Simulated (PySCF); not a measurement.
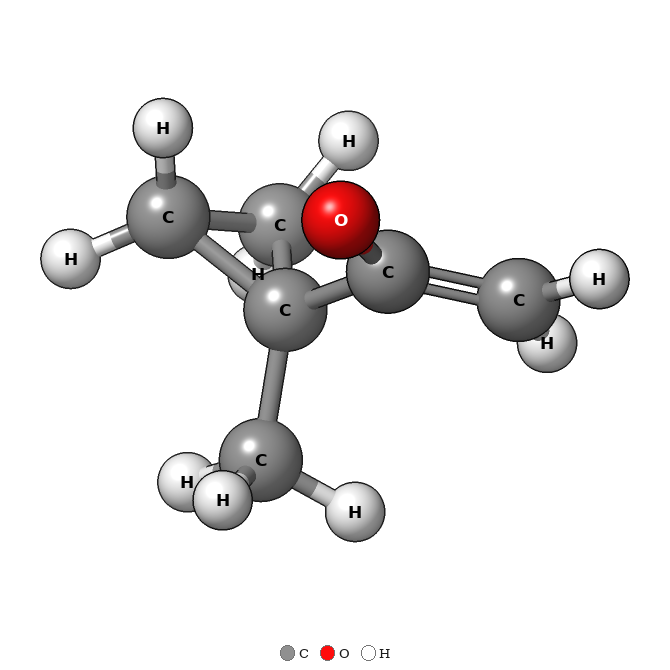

State: charge −1, singlet. Computed geometry: GFN2-xTB optimisation. No frequency run is at hand to confirm it as a minimum. Properties computed with PBE0/def2-SVPD, gas phase (PySCF 2.14.0).

Predict the main results.

The species is C₆H₉O⁻ (`C=C([O-])C1(C)CC1`).
- mean static polarisability: 88.3 bohr³

The TDDFT PBE0/def2-SVPD run behind this (16 atoms in its input) needed 57 s of wall time on one thread of Arm Neoverse N1, with a peak memory of 0.92 GiB. The host was shared with other jobs.
